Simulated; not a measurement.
# TiH2: from a guess to a relaxed structure, part 3 of 3

Where does this trial cell of TiH2 go when cell and atoms are let free?

DFT PBE, scalar-relativistic, plane waves, PAW. Earlier steps stand in the parts before.

## 4. Coarse relaxation, continued

The end of the coarse run is made exact in the group found at a tolerance of 0.06 Å and reduced to its primitive cell, now 3 atoms.

input.yaml reads:

```yaml
crystal:
  lattice:
    - [2.9022869529, 0.0, 0.0]
    - [0.0, 2.9022869529, 0.0]
    - [0.0, 0.0, 2.7509263653]
  atoms:
    - { symbol: Ti, position: [0.0, 0.0, 0.0] }
    - { symbol: H, position: [0.5, 0.0, 0.5] }
    - { symbol: H, position: [0.0, 0.5, 0.5] }
basis:
  ecutwfc: 420
kpoints:
  mp_grid: { grid: [6, 6, 6] }
hamiltonian:
  xc: pbe
scf:
  occupations: { method: gaussian, width: 0.1 }
  lower_state_search: "off"
output:
  forces: true
  stress: true
  eigenvalues: true
relax:
  adjacent_minimum: "off"
  f_tol: 0.04
  max_steps: 70
  cell: { stress_tol: 0.4 }
```

Started as:

```
dft run input.yaml --threads 1 --pin off --max-ram 2560MiB --backend cpu --events-out ev --progress --plain --runs-dir out
```

The log of the run (excerpt; [...] marks lines left out):

```text
[...]
relax step   3: F+E_penalty+E_count = -2531.89945874 eV  Δ(F+E_penalty+E_count) = -3.291e-4 eV  max|allowed force component| = 4.109e-31 eV/Å  Δτ_max = 0.0000 Å  P = -0.160 GPa  Ω = 23.410 Å³  stress off target by 1.75e-1 GPa  SCF on the basis re-selected at this cell (its energy is not [...]
SCF converged after 4 iterations
Free energy (F): -2531.899459 eV
[...]
E sigma→0 (E₀):  -2531.896584 eV
[...]
  F+E_penalty+E_count = -2531.89945874 eV   max|allowed force component| = 4.109e-31 eV/Å   (the final SCF, on the basis selected at the relaxed cell)
  cell:  # Å, volume = 23.4097 Å³
    - [2.9297723314172397, 0.0, 0.0]
    - [0.0, 2.9297723314172397, 0.0]
    - [0.0, 0.0, 2.7272753992004226]
  atoms:
    - { symbol: Ti, position: [-1.3824801323651159e-36, -1.3824801323651159e-36, 0.0] }
    - { symbol: H, position: [0.5, 6.91240066182558e-37, 0.5] }
    - { symbol: H, position: [-1.3824801323651159e-36, 0.5, 0.5] }
```

Run time: 2.4 s. Hardware: 1 thread of Arm Neoverse V2, shared host; peak memory 0.27 GiB.

## 5. Spin check on a coarse mesh

input.yaml reads:

```yaml
crystal:
  lattice:
    - [2.9297723314, 0.0, 0.0]
    - [0.0, 2.9297723314, 0.0]
    - [0.0, 0.0, 2.7272753992]
  atoms:
    - { symbol: Ti, position: [0.0, 0.0, 0.0], spin: 1.0 }
    - { symbol: H, position: [0.5, 0.0, 0.5] }
    - { symbol: H, position: [0.0, 0.5, 0.5] }
basis:
  ecutwfc: 420
kpoints:
  mp_grid: { grid: [6, 6, 6] }
hamiltonian:
  xc: pbe
scf:
  occupations: { method: gaussian, width: 0.1 }
  lower_state_search: "off"
output:
  forces: true
  stress: true
  eigenvalues: true
  populations: true
magnetization:
  spin_polarized: true
```

Started as:

```
dft run input.yaml --threads 1 --pin off --max-ram 2560MiB --backend cpu --events-out ev --progress --plain --runs-dir out
```

The log of the run (excerpt; [...] marks lines left out):

```text
[...]
SCF converged after 17 iterations
Magnetization: 0.0000 μB (7.0000 up, 7.0000 down)
Absolute magnetization: 0.0000 μB (∫|ρ↑−ρ↓|, with the PAW one-centre terms)
Spin contamination: 0.0000 ħ² per cell (⟨S²⟩ above its minimum at these occupations)
Per-site moments (μB) at R_I (Å): [(1.485416452817144e-6, 0.8255566103257306), (-5.3646543980243947e-8, 0.8255566103257306), (-5.364654379768175e-8, 0.8255566103257306)]
[...]
  P = ⅓ Tr σ = -0.1602 GPa (-1.602 kbar)
--- Band table (eV; the first three rows and the last of 80) ---
  k-point 0 ↑: bands = ["-46.3046", "-22.4531", "-22.4531", "-22.1093", "0.7827", "6.9145", "9.2596", "13.1442", "13.5084", "13.5084", "17.3088", "20.7636"]
[...]
--- Löwdin populations: 3 sites ---
  site symbol       q [e]    m [muB]
     0     Ti     11.5013     0.0000
     1      H      1.2189    -0.0000
     2      H      1.2189    -0.0000
  spilling = 0.004343 (of n_electrons = 14.000000)
```

Run time: 2.8 s. Hardware: 1 thread of Arm Neoverse V2, shared host; peak memory 0.27 GiB.

Per atom:

```tsv
atom	Löwdin electrons
Ti1	11.50
H2	1.22
H3	1.22
```

The same cell is solved with trial moments on Ti. The largest site moment that stays is 0.00 μB and the cell's total 0.00 μB. The workflow keeps spin only above 0.25 μB on a site, so the next run goes without spin.

## 6. Relaxation on the finer mesh

The end of the coarse run is made exact in the group found at a tolerance of 0.06 Å and reduced to its primitive cell.

input.yaml reads:

```yaml
crystal:
  lattice:
    - [2.9297723314, 0.0, 0.0]
    - [0.0, 2.9297723314, 0.0]
    - [0.0, 0.0, 2.7272753992]
  atoms:
    - { symbol: Ti, position: [0.0, 0.0, 0.0] }
    - { symbol: H, position: [0.5, 0.0, 0.5] }
    - { symbol: H, position: [0.0, 0.5, 0.5] }
basis:
  ecutwfc: 420
kpoints:
  mp_grid: { grid: [16, 16, 16] }
hamiltonian:
  xc: pbe
scf:
  occupations: { method: gaussian, width: 0.1 }
output:
  forces: true
  stress: true
  eigenvalues: true
  write_density: true
  write_potential: true
  elf: true
  volumetric_format: npy
relax:
  adjacent_minimum: "off"
  f_tol: 0.01
  max_steps: 80
  cell: { stress_tol: 0.05 }
```

Started as:

```
dft run input.yaml --threads 1 --pin off --max-ram 2560MiB --backend cpu --events-out ev --progress --plain --runs-dir out
```

The log of the run (excerpt; [...] marks lines left out):

```text
Warning: RAYON_NUM_THREADS=1 ignored (pool sized by the plan → 1); use --threads N
[...]
Pseudopotentials: kind: paw
Pseudopotential: Ti, paw, valence charge 12, recommended cutoff 420 eV (normal), Ti.paw
Pseudopotential: H, paw, valence charge 1, recommended cutoff 420 eV (normal), H.paw
Functional definition: PBE
[...]
Crystal: 3 atoms, lattice volume = 23.410 Å³
[...]
  F+E_penalty+E_count = -2531.89216560 eV   max|allowed force component| = 2.958e-31 eV/Å   (the final SCF, on the basis selected at the relaxed cell)
  cell:  # Å, volume = 23.2932 Å³
    - [2.918708809236854, -9.862313024826897e-35, 0.0]
    - [-9.862313024826897e-35, 2.918708809236854, 0.0]
    - [0.0, 0.0, 2.7343041499588505]
  atoms:
    - { symbol: Ti, position: [-3.594965134487001e-36, -5.135664477838573e-37, 0.0] }
    - { symbol: H, position: [0.5, 0.0, 0.5] }
    - { symbol: H, position: [3.851748358378929e-36, 0.5, 0.5] }
```

It took 25 s on 1 thread of Arm Neoverse V2, shared host; peak memory 0.41 GiB.

Relaxation path:

| step | energy from step 1 (eV/cell) | largest force component (eV/Å) | pressure (GPa) | volume (Å³) |
| --- | --- | --- | --- | --- |
| 1 | 0.0000 | 0.0000 | -0.32 | 23.41 |
| 2 | -0.0006 | 0.0000 | 0.16 | 23.24 |
| 3 | -0.0006 | 0.0000 | 0.00 | 23.29 |
| 4 | -0.0004 | 0.0000 | 0.00 | 23.29 |

Step 1 is the start. Step 4 repeats the geometry before it on a plane-wave basis chosen anew for that cell, so its energy need not be comparable with the rows above.

|  | before | after | change |
| --- | --- | --- | --- |
| a (Å) | 2.930 | 2.919 | -0.4 % |
| b (Å) | 2.930 | 2.919 | -0.4 % |
| c (Å) | 2.727 | 2.734 | +0.3 % |
| volume (Å³/atom) | 7.80 | 7.76 | -0.5 % |
| shortest distance (Å) | 2.001 | 2.000 | -0.1 % |
| space group (0.01 Å) | P4/mmm | P4/mmm | same |

The run keeps the 16 symmetry operations of the start, so it could not have lowered the symmetry.

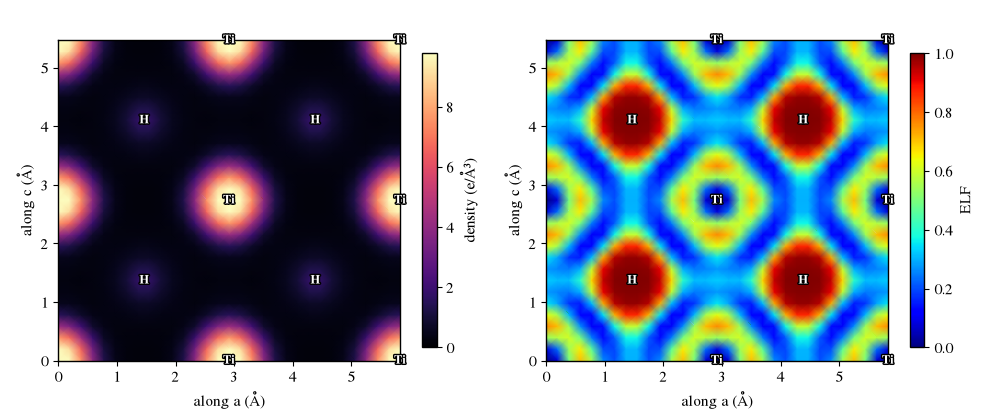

Density (left) and ELF (right) in a lattice plane of the grid's cell (edges 2.92 and 2.73 Å, at 0.000 of the third edge), which holds Ti and H. Only atoms in the plane are labelled. Both are smooth fields of the valence electrons: close to the nuclei they are not physical.

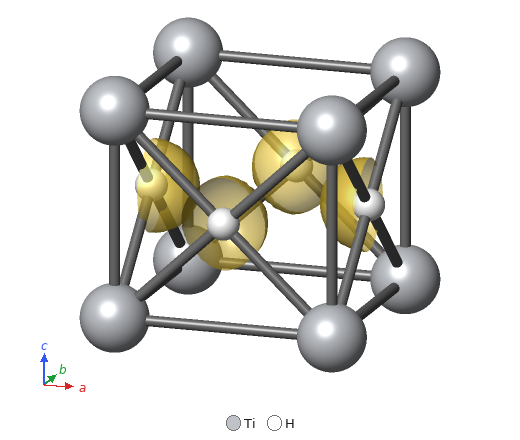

Surface of ELF = 0.85, drawn in one cell.

Outside the cores ELF peaks at 1.00 at H.

## 7. Summary of results

What follows sums up all 3 parts. Changes of volume or cell count from the first structure of part 1.

```
                                                              quantity                                                                      value
                                symmetry at the end (tolerance 0.05 Å)                                               space group P4/mmm (No. 123)
                                                     conventional cell  a = 2.919 Å, b = 2.919 Å, c = 2.734 Å, α = 90.00°, β = 90.00°, γ = 90.00°
                                                                volume                                                               7.76 Å³/atom
energy over the elements (uncorrected; H, N, O, F and Cl as molecules)                                                              -0.16 eV/atom
                                                       gap on the mesh                                                               none (metal)
```

In words: The symmetry goes from space group Pma2 (No. 28) to space group P4/mmm (No. 123), and the volume per atom shrinks by 22.4 % from the first guess. It lies below the elements, which doesn't yet make it stable: competing phases were not computed in this session. No finished test with a distortion of lower symmetry is shown, so the end may be a saddle point. Other magnetic orders were not searched.
